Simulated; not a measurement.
**Molecular dynamics, with input and output: TiSiNH$_{7}$ClO$_{2}$F (part 1 of 4)**

TiSiNH$_{7}$ClO$_{2}$F, computed with RKS PBE/def2-SVP.

It belongs to a series of runs on one base structure; here: dynamics from the highest image of the converged band. Figures and captions count atoms from 1; the log counts them from 0 in places.

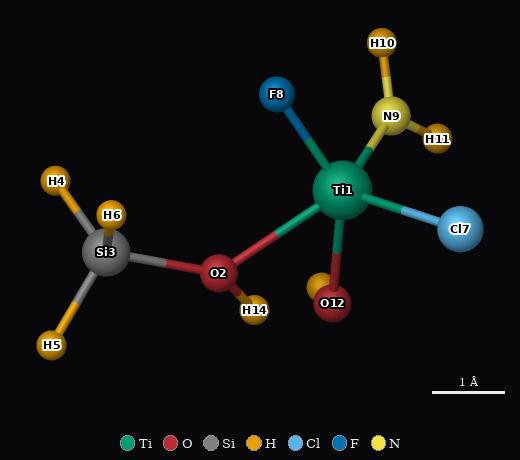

The starting structure (ball-and-stick view, seen at a tilt; atoms are numbered from 1 in the order of the input). Sticks mark near contacts.

## Input
```yaml
crystal:
  periodic: [false, false, false]
  atoms:
    - { symbol: Ti, position_ang: [-0.043484, -0.508343, 0.117759] }
    - { symbol: O, position_ang: [-0.101425, -0.565903, 2.215038] }
    - { symbol: Si, position_ang: [-1.210292, -0.121813, 3.41214] }
    - { symbol: H, position_ang: [-2.505651, -0.869877, 3.246467] }
    - { symbol: H, position_ang: [-0.622021, -0.464305, 4.752996] }
    - { symbol: H, position_ang: [-1.457447, 1.354032, 3.324108] }
    - { symbol: Cl, position_ang: [1.482723, 0.908619, -0.63257] }
    - { symbol: F, position_ang: [-1.590496, 0.339895, 0.222818] }
    - { symbol: "N", position_ang: [-0.602274, -1.625127, -1.278468] }
    - { symbol: H, position_ang: [-1.497922, -1.482924, -1.758152] }
    - { symbol: H, position_ang: [-0.034962, -2.335463, -1.753151] }
    - { symbol: O, position_ang: [1.0239, -2.040924, 0.888515] }
    - { symbol: H, position_ang: [0.673288, -2.932115, 0.706311] }
    - { symbol: H, position_ang: [0.51916, -1.499849, 1.93699] }
basis:
  gaussian: { orbitals: def2-SVP }
hamiltonian:
  xc: pbe
md:
  timestep: 0.5
  n_steps: 200
  ensemble: nve
  temperature: 300.0
  initial_velocities: maxwell_boltzmann
  seed: 11090
```

Machine: 4 threads of Arm Neoverse V2, 24 GiB of memory available, shared host.

Run as:
```bash
dft run input.yaml --threads 4 --pin off --max-ram 5120MiB --backend cpu --events-out ev --progress --plain --runs-dir out
```

## Output
```
Engine: dft, aarch64-unknown-linux-gnu
Functional definition: PBE
  parameter kappa = 0.804
  parameter beta = 0.06672455060314922
  exchange = pbe_x(kappa = kappa, mu = beta*pi^2/3)
  correlation = pbe_c(beta = beta)
1783 factors; their error is unknown
mean field evaluation 1: about -51878.6989 eV, gradient 1.0e2 eV
mean field evaluation 2: about -51378.1537 eV, gradient 4.5e2 eV
mean field evaluation 4: about -51857.4264 eV, gradient 1.5e2 eV
mean field evaluation 8: about -51898.0445 eV, gradient 3.2e-1 eV
mean field -51898.04514470 eV, -1907.2179813091 hartree, gradient 1.4e-5 eV, S^2 0.000000; 0 other end points of the search recorded, 0 dependent functions left out
the calculation of the forces begins
reference -51898.04524441 eV, -1907.2179849736 hartree; 46, 46 occupied and 112, 112 virtual orbitals, 1783 factors
md step     0: t =     0.00 fs  T =   300.0 K  F+E_penalty+E_count = -51898.04514470 eV  E_kin = 0.465336 eV  conserved = -51897.57980870 eV  (54 SCF iters)
these checks for a lower state are left out or cut short: starts, cluster_reference, orbital_swaps, neighbouring_geometries, increment
1783 factors; their error is unknown
mean field evaluation 16: about -51898.0313 eV, gradient 1.7e-1 eV
mean field -51898.03132793 eV, -1907.2174735524 hartree, gradient 1.9e-5 eV, S^2 0.000000; 0 other end points of the search recorded, 0 dependent functions left out
the calculation of the forces begins
reference -51898.03142765 eV, -1907.2174772171 hartree; 46, 46 occupied and 112, 112 virtual orbitals, 1783 factors
md step     1: t =     0.50 fs  T =   291.3 K  F+E_penalty+E_count = -51898.03132793 eV  E_kin = 0.451840 eV  conserved = -51897.57948839 eV  (34 SCF iters)
[... from here on the SCF iterations and repeated set-up lines of each step are left out, up to the last step ...]
md step     2: t =     1.00 fs  T =   268.3 K  F+E_penalty+E_count = -51897.99484484 eV  E_kin = 0.416139 eV  conserved = -51897.57870573 eV  (34 SCF iters)
md step     3: t =     1.50 fs  T =   238.6 K  F+E_penalty+E_count = -51897.94787869 eV  E_kin = 0.370109 eV  conserved = -51897.57776941 eV  (34 SCF iters)
md step     4: t =     2.00 fs  T =   211.4 K  F+E_penalty+E_count = -51897.90502414 eV  E_kin = 0.327978 eV  conserved = -51897.57704621 eV  (35 SCF iters)
md step     5: t =     2.50 fs  T =   193.9 K  F+E_penalty+E_count = -51897.87756387 eV  E_kin = 0.300760 eV  conserved = -51897.57680379 eV  (35 SCF iters)
md step     6: t =     3.00 fs  T =   188.4 K  F+E_penalty+E_count = -51897.86933102 eV  E_kin = 0.292256 eV  conserved = -51897.57707495 eV  (34 SCF iters)
md step     7: t =     3.50 fs  T =   192.4 K  F+E_penalty+E_count = -51897.87615894 eV  E_kin = 0.298491 eV  conserved = -51897.57766809 eV  (35 SCF iters)
md step     8: t =     4.00 fs  T =   200.1 K  F+E_penalty+E_count = -51897.88875344 eV  E_kin = 0.310438 eV  conserved = -51897.57831539 eV  (34 SCF iters)
md step     9: t =     4.50 fs  T =   205.1 K  F+E_penalty+E_count = -51897.89690187 eV  E_kin = 0.318109 eV  conserved = -51897.57879320 eV  (35 SCF iters)
md step    10: t =     5.00 fs  T =   202.6 K  F+E_penalty+E_count = -51897.89314617 eV  E_kin = 0.314201 eV  conserved = -51897.57894549 eV  (35 SCF iters)
md step    11: t =     5.50 fs  T =   191.3 K  F+E_penalty+E_count = -51897.87536989 eV  E_kin = 0.296692 eV  conserved = -51897.57867771 eV  (35 SCF iters)
md step    12: t =     6.00 fs  T =   174.2 K  F+E_penalty+E_count = -51897.84818655 eV  E_kin = 0.270167 eV  conserved = -51897.57801936 eV  (35 SCF iters)
md step    13: t =     6.50 fs  T =   157.9 K  F+E_penalty+E_count = -51897.82216434 eV  E_kin = 0.244933 eV  conserved = -51897.57723139 eV  (34 SCF iters)
md step    14: t =     7.00 fs  T =   150.1 K  F+E_penalty+E_count = -51897.80955662 eV  E_kin = 0.232790 eV  conserved = -51897.57676679 eV  (35 SCF iters)
md step    15: t =     7.50 fs  T =   155.0 K  F+E_penalty+E_count = -51897.81740343 eV  E_kin = 0.240424 eV  conserved = -51897.57697917 eV  (35 SCF iters)
md step    16: t =     8.00 fs  T =   170.6 K  F+E_penalty+E_count = -51897.84235853 eV  E_kin = 0.264558 eV  conserved = -51897.57780027 eV  (35 SCF iters)
md step    17: t =     8.50 fs  T =   188.9 K  F+E_penalty+E_count = -51897.87175196 eV  E_kin = 0.292983 eV  conserved = -51897.57876916 eV  (35 SCF iters)
md step    18: t =     9.00 fs  T =   200.6 K  F+E_penalty+E_count = -51897.89048597 eV  E_kin = 0.311107 eV  conserved = -51897.57937942 eV  (35 SCF iters)
md step    19: t =     9.50 fs  T =   199.5 K  F+E_penalty+E_count = -51897.88880589 eV  E_kin = 0.309435 eV  conserved = -51897.57937115 eV  (35 SCF iters)
md step    20: t =    10.00 fs  T =   185.5 K  F+E_penalty+E_count = -51897.86648140 eV  E_kin = 0.287689 eV  conserved = -51897.57879219 eV  (35 SCF iters)
md step    21: t =    10.50 fs  T =   163.9 K  F+E_penalty+E_count = -51897.83222012 eV  E_kin = 0.254299 eV  conserved = -51897.57792126 eV  (35 SCF iters)
md step    22: t =    11.00 fs  T =   143.3 K  F+E_penalty+E_count = -51897.79937206 eV  E_kin = 0.222225 eV  conserved = -51897.57714663 eV  (35 SCF iters)
md step    23: t =    11.50 fs  T =   130.9 K  F+E_penalty+E_count = -51897.77990198 eV  E_kin = 0.203106 eV  conserved = -51897.57679646 eV  (35 SCF iters)
md step    24: t =    12.00 fs  T =   130.5 K  F+E_penalty+E_count = -51897.77932225 eV  E_kin = 0.202353 eV  conserved = -51897.57696940 eV  (35 SCF iters)
md step    25: t =    12.50 fs  T =   140.3 K  F+E_penalty+E_count = -51897.79509108 eV  E_kin = 0.217583 eV  conserved = -51897.57750782 eV  (35 SCF iters)
md step    26: t =    13.00 fs  T =   155.2 K  F+E_penalty+E_count = -51897.81888697 eV  E_kin = 0.240746 eV  conserved = -51897.57814108 eV  (35 SCF iters)
md step    27: t =    13.50 fs  T =   169.0 K  F+E_penalty+E_count = -51897.84072575 eV  E_kin = 0.262075 eV  conserved = -51897.57865063 eV  (35 SCF iters)
md step    28: t =    14.00 fs  T =   176.4 K  F+E_penalty+E_count = -51897.85248928 eV  E_kin = 0.273571 eV  conserved = -51897.57891851 eV  (35 SCF iters)
md step    29: t =    14.50 fs  T =   174.8 K  F+E_penalty+E_count = -51897.84998457 eV  E_kin = 0.271099 eV  conserved = -51897.57888564 eV  (34 SCF iters)
md step    30: t =    15.00 fs  T =   164.7 K  F+E_penalty+E_count = -51897.83397961 eV  E_kin = 0.255455 eV  conserved = -51897.57852470 eV  (24 SCF iters)
md step    31: t =    15.50 fs  T =   150.0 K  F+E_penalty+E_count = -51897.81050891 eV  E_kin = 0.232614 eV  conserved = -51897.57789488 eV  (35 SCF iters)
md step    32: t =    16.00 fs  T =   137.0 K  F+E_penalty+E_count = -51897.78969202 eV  E_kin = 0.212471 eV  conserved = -51897.57722060 eV  (35 SCF iters)
md step    33: t =    16.50 fs  T =   132.3 K  F+E_penalty+E_count = -51897.78208793 eV  E_kin = 0.205239 eV  conserved = -51897.57684931 eV  (35 SCF iters)
md step    34: t =    17.00 fs  T =   139.5 K  F+E_penalty+E_count = -51897.79338671 eV  E_kin = 0.216352 eV  conserved = -51897.57703479 eV  (35 SCF iters)
md step    35: t =    17.50 fs  T =   156.7 K  F+E_penalty+E_count = -51897.82069672 eV  E_kin = 0.242985 eV  conserved = -51897.57771145 eV  (35 SCF iters)
md step    36: t =    18.00 fs  T =   177.3 K  F+E_penalty+E_count = -51897.85359117 eV  E_kin = 0.275071 eV  conserved = -51897.57852008 eV  (35 SCF iters)
md step    37: t =    18.50 fs  T =   193.7 K  F+E_penalty+E_count = -51897.87952673 eV  E_kin = 0.300469 eV  conserved = -51897.57905734 eV  (35 SCF iters)
md step    38: t =    19.00 fs  T =   200.5 K  F+E_penalty+E_count = -51897.89003584 eV  E_kin = 0.310937 eV  conserved = -51897.57909841 eV  (35 SCF iters)
md step    39: t =    19.50 fs  T =   197.1 K  F+E_penalty+E_count = -51897.88430933 eV  E_kin = 0.305649 eV  conserved = -51897.57866074 eV  (35 SCF iters)
md step    40: t =    20.00 fs  T =   187.6 K  F+E_penalty+E_count = -51897.86899318 eV  E_kin = 0.291024 eV  conserved = -51897.57796924 eV  (35 SCF iters)
md step    41: t =    20.50 fs  T =   178.8 K  F+E_penalty+E_count = -51897.85469103 eV  E_kin = 0.277328 eV  conserved = -51897.57736279 eV  (35 SCF iters)
md step    42: t =    21.00 fs  T =   176.4 K  F+E_penalty+E_count = -51897.85072017 eV  E_kin = 0.273588 eV  conserved = -51897.57713250 eV  (35 SCF iters)
md step    43: t =    21.50 fs  T =   182.6 K  F+E_penalty+E_count = -51897.86065102 eV  E_kin = 0.283295 eV  conserved = -51897.57735563 eV  (35 SCF iters)
md step    44: t =    22.00 fs  T =   195.5 K  F+E_penalty+E_count = -51897.88107320 eV  E_kin = 0.303202 eV  conserved = -51897.57787087 eV  (24 SCF iters)
md step    45: t =    22.50 fs  T =   209.9 K  F+E_penalty+E_count = -51897.90395614 eV  E_kin = 0.325533 eV  conserved = -51897.57842299 eV  (35 SCF iters)
md step    46: t =    23.00 fs  T =   220.3 K  F+E_penalty+E_count = -51897.92055871 eV  E_kin = 0.341742 eV  conserved = -51897.57881696 eV  (35 SCF iters)
md step    47: t =    23.50 fs  T =   222.8 K  F+E_penalty+E_count = -51897.92455543 eV  E_kin = 0.345588 eV  conserved = -51897.57896705 eV  (35 SCF iters)
md step    48: t =    24.00 fs  T =   215.8 K  F+E_penalty+E_count = -51897.91360589 eV  E_kin = 0.334765 eV  conserved = -51897.57884068 eV  (35 SCF iters)
md step    49: t =    24.50 fs  T =   200.9 K  F+E_penalty+E_count = -51897.88998329 eV  E_kin = 0.311558 eV  conserved = -51897.57842491 eV  (35 SCF iters)
md step    50: t =    25.00 fs  T =   182.4 K  F+E_penalty+E_count = -51897.86065194 eV  E_kin = 0.282872 eV  conserved = -51897.57777968 eV  (35 SCF iters)
md step    51: t =    25.50 fs  T =   166.9 K  F+E_penalty+E_count = -51897.83603744 eV  E_kin = 0.258909 eV  conserved = -51897.57712840 eV  (35 SCF iters)
md step    52: t =    26.00 fs  T =   160.9 K  F+E_penalty+E_count = -51897.82638085 eV  E_kin = 0.249558 eV  conserved = -51897.57682321 eV  (35 SCF iters)
md step    53: t =    26.50 fs  T =   167.2 K  F+E_penalty+E_count = -51897.83640565 eV  E_kin = 0.259295 eV  conserved = -51897.57711090 eV  (35 SCF iters)
md step    54: t =    27.00 fs  T =   183.0 K  F+E_penalty+E_count = -51897.86176090 eV  E_kin = 0.283875 eV  conserved = -51897.57788626 eV  (35 SCF iters)
md step    55: t =    27.50 fs  T =   201.1 K  F+E_penalty+E_count = -51897.89069709 eV  E_kin = 0.311975 eV  conserved = -51897.57872161 eV  (35 SCF iters)
md step    56: t =    28.00 fs  T =   213.6 K  F+E_penalty+E_count = -51897.91050261 eV  E_kin = 0.331343 eV  conserved = -51897.57916003 eV  (35 SCF iters)
md step    57: t =    28.50 fs  T =   216.3 K  F+E_penalty+E_count = -51897.91446905 eV  E_kin = 0.335485 eV  conserved = -51897.57898422 eV  (35 SCF iters)
md step    58: t =    29.00 fs  T =   210.8 K  F+E_penalty+E_count = -51897.90528832 eV  E_kin = 0.326985 eV  conserved = -51897.57830289 eV  (24 SCF iters)
md step    59: t =    29.50 fs  T =   203.7 K  F+E_penalty+E_count = -51897.89341609 eV  E_kin = 0.315931 eV  conserved = -51897.57748505 eV  (35 SCF iters)
md step    60: t =    30.00 fs  T =   202.7 K  F+E_penalty+E_count = -51897.89138744 eV  E_kin = 0.314406 eV  conserved = -51897.57698134 eV  (35 SCF iters)
md step    61: t =    30.50 fs  T =   212.7 K  F+E_penalty+E_count = -51897.90693199 eV  E_kin = 0.329870 eV  conserved = -51897.57706220 eV  (35 SCF iters)
md step    62: t =    31.00 fs  T =   232.9 K  F+E_penalty+E_count = -51897.93883994 eV  E_kin = 0.361196 eV  conserved = -51897.57764373 eV  (35 SCF iters)
md step    63: t =    31.50 fs  T =   257.7 K  F+E_penalty+E_count = -51897.97812236 eV  E_kin = 0.399745 eV  conserved = -51897.57837752 eV  (35 SCF iters)
md step    64: t =    32.00 fs  T =   280.0 K  F+E_penalty+E_count = -51898.01318316 eV  E_kin = 0.434261 eV  conserved = -51897.57892195 eV  (35 SCF iters)
md step    65: t =    32.50 fs  T =   294.0 K  F+E_penalty+E_count = -51898.03512149 eV  E_kin = 0.456004 eV  conserved = -51897.57911736 eV  (35 SCF iters)
md step    66: t =    33.00 fs  T =   297.5 K  F+E_penalty+E_count = -51898.04045534 eV  E_kin = 0.461488 eV  conserved = -51897.57896749 eV  (35 SCF iters)
md step    67: t =    33.50 fs  T =   291.9 K  F+E_penalty+E_count = -51898.03133167 eV  E_kin = 0.452795 eV  conserved = -51897.57853653 eV  (35 SCF iters)
md step    68: t =    34.00 fs  T =   281.5 K  F+E_penalty+E_count = -51898.01457489 eV  E_kin = 0.436665 eV  conserved = -51897.57790993 eV  (35 SCF iters)
md step    69: t =    34.50 fs  T =   272.7 K  F+E_penalty+E_count = -51898.00015817 eV  E_kin = 0.422914 eV  conserved = -51897.57724404 eV  (35 SCF iters)
md step    70: t =    35.00 fs  T =   271.9 K  F+E_penalty+E_count = -51897.99852247 eV  E_kin = 0.421720 eV  conserved = -51897.57680229 eV  (34 SCF iters)
md step    71: t =    35.50 fs  T =   283.4 K  F+E_penalty+E_count = -51898.01642443 eV  E_kin = 0.439568 eV  conserved = -51897.57685655 eV  (35 SCF iters)
md step    72: t =    36.00 fs  T =   306.5 K  F+E_penalty+E_count = -51898.05289316 eV  E_kin = 0.475414 eV  conserved = -51897.57747876 eV  (24 SCF iters)
md step    73: t =    36.50 fs  T =   335.1 K  F+E_penalty+E_count = -51898.09828217 eV  E_kin = 0.519851 eV  conserved = -51897.57843095 eV  (35 SCF iters)
md step    74: t =    37.00 fs  T =   360.2 K  F+E_penalty+E_count = -51898.13793311 eV  E_kin = 0.558646 eV  conserved = -51897.57928722 eV  (34 SCF iters)
md step    75: t =    37.50 fs  T =   373.3 K  F+E_penalty+E_count = -51898.15867907 eV  E_kin = 0.579010 eV  conserved = -51897.57966896 eV  (34 SCF iters)
md step    76: t =    38.00 fs  T =   370.9 K  F+E_penalty+E_count = -51898.15470411 eV  E_kin = 0.575294 eV  conserved = -51897.57941047 eV  (34 SCF iters)
md step    77: t =    38.50 fs  T =   355.5 K  F+E_penalty+E_count = -51898.13011583 eV  E_kin = 0.551493 eV  conserved = -51897.57862238 eV  (35 SCF iters)
md step    78: t =    39.00 fs  T =   334.9 K  F+E_penalty+E_count = -51898.09717582 eV  E_kin = 0.519511 eV  conserved = -51897.57766470 eV  (35 SCF iters)
md step    79: t =    39.50 fs  T =   318.3 K  F+E_penalty+E_count = -51898.07067986 eV  E_kin = 0.493684 eV  conserved = -51897.57699587 eV  (35 SCF iters)
md step    80: t =    40.00 fs  T =   312.1 K  F+E_penalty+E_count = -51898.06097225 eV  E_kin = 0.484067 eV  conserved = -51897.57690546 eV  (35 SCF iters)
md step    81: t =    40.50 fs  T =   317.3 K  F+E_penalty+E_count = -51898.06955610 eV  E_kin = 0.492218 eV  conserved = -51897.57733859 eV  (35 SCF iters)
md step    82: t =    41.00 fs  T =   330.0 K  F+E_penalty+E_count = -51898.08980406 eV  E_kin = 0.511814 eV  conserved = -51897.57798959 eV  (35 SCF iters)
md step    83: t =    41.50 fs  T =   343.6 K  F+E_penalty+E_count = -51898.11147995 eV  E_kin = 0.532931 eV  conserved = -51897.57854895 eV  (35 SCF iters)
md step    84: t =    42.00 fs  T =   352.5 K  F+E_penalty+E_count = -51898.12555445 eV  E_kin = 0.546703 eV  conserved = -51897.57885109 eV  (35 SCF iters)
md step    85: t =    42.50 fs  T =   353.4 K  F+E_penalty+E_count = -51898.12700334 eV  E_kin = 0.548145 eV  conserved = -51897.57885876 eV  (35 SCF iters)
md step    86: t =    43.00 fs  T =   346.2 K  F+E_penalty+E_count = -51898.11562276 eV  E_kin = 0.537037 eV  conserved = -51897.57858561 eV  (23 SCF iters)
md step    87: t =    43.50 fs  T =   333.8 K  F+E_penalty+E_count = -51898.09585586 eV  E_kin = 0.517779 eV  conserved = -51897.57807660 eV  (35 SCF iters)
md step    88: t =    44.00 fs  T =   321.3 K  F+E_penalty+E_count = -51898.07590883 eV  E_kin = 0.498446 eV  conserved = -51897.57746274 eV  (35 SCF iters)
md step    89: t =    44.50 fs  T =   314.9 K  F+E_penalty+E_count = -51898.06547973 eV  E_kin = 0.488484 eV  conserved = -51897.57699597 eV  (35 SCF iters)
md step    90: t =    45.00 fs  T =   319.0 K  F+E_penalty+E_count = -51898.07178279 eV  E_kin = 0.494830 eV  conserved = -51897.57695242 eV  (34 SCF iters)
md step    91: t =    45.50 fs  T =   333.9 K  F+E_penalty+E_count = -51898.09540075 eV  E_kin = 0.517964 eV  conserved = -51897.57743687 eV  (34 SCF iters)
md step    92: t =    46.00 fs  T =   354.9 K  F+E_penalty+E_count = -51898.12882799 eV  E_kin = 0.550561 eV  conserved = -51897.57826650 eV  (34 SCF iters)
md step    93: t =    46.50 fs  T =   374.1 K  F+E_penalty+E_count = -51898.15929611 eV  E_kin = 0.580225 eV  conserved = -51897.57907137 eV  (34 SCF iters)
md step    94: t =    47.00 fs  T =   383.6 K  F+E_penalty+E_count = -51898.17445988 eV  E_kin = 0.594966 eV  conserved = -51897.57949392 eV  (35 SCF iters)
md step    95: t =    47.50 fs  T =   379.5 K  F+E_penalty+E_count = -51898.16793116 eV  E_kin = 0.588583 eV  conserved = -51897.57934775 eV  (35 SCF iters)
md step    96: t =    48.00 fs  T =   363.3 K  F+E_penalty+E_count = -51898.14219893 eV  E_kin = 0.563514 eV  conserved = -51897.57868484 eV  (35 SCF iters)
md step    97: t =    48.50 fs  T =   341.6 K  F+E_penalty+E_count = -51898.10773470 eV  E_kin = 0.529928 eV  conserved = -51897.57780623 eV  (35 SCF iters)
md step    98: t =    49.00 fs  T =   323.1 K  F+E_penalty+E_count = -51898.07828690 eV  E_kin = 0.501152 eV  conserved = -51897.57713489 eV  (35 SCF iters)
md step    99: t =    49.50 fs  T =   314.3 K  F+E_penalty+E_count = -51898.06441780 eV  E_kin = 0.487457 eV  conserved = -51897.57696081 eV  (35 SCF iters)
md step   100: t =    50.00 fs  T =   317.1 K  F+E_penalty+E_count = -51898.06906597 eV  E_kin = 0.491801 eV  conserved = -51897.57726531 eV  (24 SCF iters)
md step   101: t =    50.50 fs  T =   328.7 K  F+E_penalty+E_count = -51898.08765469 eV  E_kin = 0.509841 eV  conserved = -51897.57781322 eV  (35 SCF iters)
md step   102: t =    51.00 fs  T =   343.7 K  F+E_penalty+E_count = -51898.11153150 eV  E_kin = 0.533161 eV  conserved = -51897.57837047 eV  (35 SCF iters)
md step   103: t =    51.50 fs  T =   356.4 K  F+E_penalty+E_count = -51898.13168258 eV  E_kin = 0.552890 eV  conserved = -51897.57879267 eV  (35 SCF iters)
md step   104: t =    52.00 fs  T =   362.5 K  F+E_penalty+E_count = -51898.14127564 eV  E_kin = 0.562302 eV  conserved = -51897.57897348 eV  (35 SCF iters)
md step   105: t =    52.50 fs  T =   360.2 K  F+E_penalty+E_count = -51898.13749274 eV  E_kin = 0.558671 eV  conserved = -51897.57882205 eV  (35 SCF iters)
```

Cost: the PBE/def2-SVP dynamics run behind this (14 atoms in its input) took 7.6 min on 4 threads of Arm Neoverse V2. The machine was shared, and the program was a development build.
